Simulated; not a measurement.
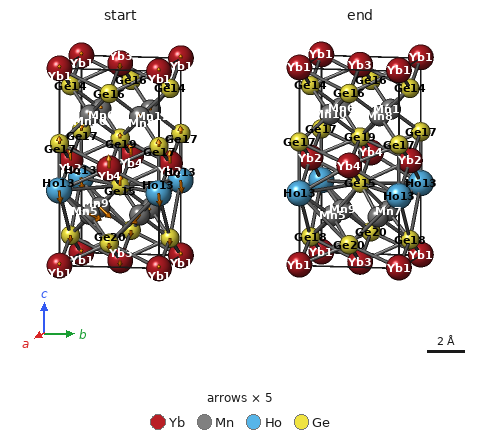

The structure of a defect cell of composition Yb$_{4}$HoMn$_{8}$Ge$_{7}$ before (left) and after (right) a relaxation, at one scale. The orange arrows give the displacements, 5 times their true length.

A ball-and-stick model of the cell of the calculation, seen slightly off an axis.

Atoms near the defect were shaken at random by about 0.03 Å in each direction, so part of the fall in energy undoes that.

Level of theory: DFT PBE, scalar-relativistic, plane waves, PAW.

Input file:
```yaml
crystal:
  lattice:
    - [3.9452853683, -3.9452853683, 0.0]
    - [3.9452853683, 3.9452853683, 0.0]
    - [0.0, 0.0, 10.8945164241]
  atoms:
    - { symbol: Yb, position: [0.0, 0.0, 0.0] }
    - { symbol: Yb, position: [0.5, 0.0, 0.5] }
    - { symbol: Yb, position: [0.5, 0.5, 0.0] }
    - { symbol: Yb, position: [0.0, 0.5, 0.5] }
    - { symbol: Mn, position: [0.7510247569, 0.2495211776, 0.2473621518], spin: 2.38 }
    - { symbol: Mn, position: [0.25, 0.25, 0.75], spin: 2.38 }
    - { symbol: Mn, position: [0.2623098402, 0.7511421853, 0.2529327705], spin: 2.38 }
    - { symbol: Mn, position: [0.75, 0.75, 0.75], spin: 2.38 }
    - { symbol: Mn, position: [0.2614550855, 0.2426474337, 0.2513190184], spin: 2.38 }
    - { symbol: Mn, position: [0.75, 0.25, 0.75], spin: 2.38 }
    - { symbol: Mn, position: [0.7468737867, 0.7509905227, 0.2507404429], spin: 2.38 }
    - { symbol: Mn, position: [0.25, 0.75, 0.75], spin: 2.38 }
    - { symbol: Ho, position: [0.0003821674, -0.003641773, 0.3807363486], spin: 4.0 }
    - { symbol: Ge, position: [0.5, 0.0, 0.8796712143] }
    - { symbol: Ge, position: [0.5, 0.5, 0.3796712143] }
    - { symbol: Ge, position: [0.0, 0.5, 0.8796712143] }
    - { symbol: Ge, position: [-0.0023760597, -0.0006851539, 0.6183956303] }
    - { symbol: Ge, position: [0.5, 0.0, 0.1203287857] }
    - { symbol: Ge, position: [0.5, 0.5, 0.6203287857] }
    - { symbol: Ge, position: [0.0, 0.5, 0.1203287857] }
basis:
  ecutwfc: 420
  xc_grid: 2
kpoints:
  mp_grid: { grid: [4, 4, 2], shift: [0.5, 0.5, 0.5] }
hamiltonian:
  xc: pbe
scf:
  occupations: { method: gaussian, width: 0.05 }
  lower_state_search: "off"
output:
  forces: true
  stress: false
  eigenvalues: true
  populations: true
  hubbard: { sites: [{ species: Ho, l: f }, { species: Yb, l: f }] }
magnetization:
  spin_polarized: true
relax:
  adjacent_minimum: "off"
  f_tol: 0.03
  max_steps: 40
checkpoint:
  read: start.run
  write: ck
  compress: false
  write_wavefunctions: false
  write_every: 100000
```

Command:
```bash
dft run input.yaml --threads 8 --pin off --max-ram 14336MiB --backend cpu --events-out ev --progress --plain --runs-dir out
```

Q: What changed between the two?

A: The run was cut off at its time limit before the relaxation converged, so the last structure is only a point on the way. Over 2 geometry steps the energy falls by 0.596 eV per cell of the calculation. Largest force component: 1.6 eV/Å at the start, 0.1 eV/Å at the end. The atom that moves furthest is Mn9 (0.19 Å roughly along [1 2 −1]). Largest moves by element: Mn 0.19 Å, Yb 0.16 Å, Ho 0.15 Å, Ge 0.14 Å. The cell doesn't change. Near-neighbour distances that change, for instance: Mn7–Mn9 2.837 → 2.574 Å, Mn7–Mn9 (another image) 2.742 → 3.006 Å, Ho13–Ge17 2.589 → 2.834 Å, Mn5–Mn11 2.798 → 2.571 Å. Among the angles between lasting bonds that change: Ge15–Mn9–Ge20 108.2° → 115.6°, Ge15–Mn7–Ge20 109.5° → 115.7°, Ho13–Mn9–Ge18 111.1° → 105.1°.

Limits of the set-up: the periodic images lie only 5.6 Å apart, so the values are limited by the cell's size; 4f states are treated without a Hubbard U.

Time and hardware: the PBE relaxation behind this (20 atoms in its input) was stopped at its time limit after 32 min of wall time on 8 threads of Arm Neoverse V2, with a peak memory of 8 GiB. The host was shared with other jobs. The program was a development build.
